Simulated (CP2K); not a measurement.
# Core excitations of 3-acetylpyridine at the O K edge

The O K edge of one free molecule of 3-acetylpyridine (C₇H₇NO), computed by linear-response time-dependent DFT in CP2K (PBE with 45 % exact exchange, aug-cc-pVDZ basis) at a relaxed geometry; the core level is corrected by the GW2X method. Each line is drawn as a Gaussian of 0.5 eV full width. The dashed line marks the ionisation threshold.

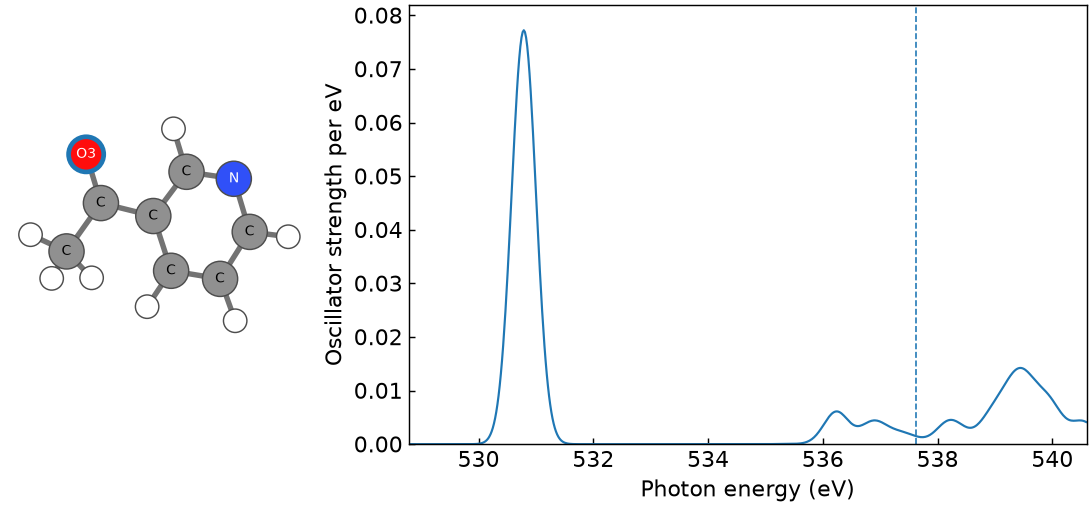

The first maximum lies at 530.8 eV, 6.8 eV below the threshold at 537.6 eV. Vibrations and relativity are left out; lines and thresholds can be off by up to about 3 eV. Past the threshold the finite basis replaces the continuum by separate lines, which shouldn't be read one by one.

The run (CP2K, core-level spectrum, PBEh(45%), all-electron, C7H7NO, 16 atoms, basis aug-cc-pVDZ) took 62 s on 2 threads of Arm Neoverse V2, shared host.
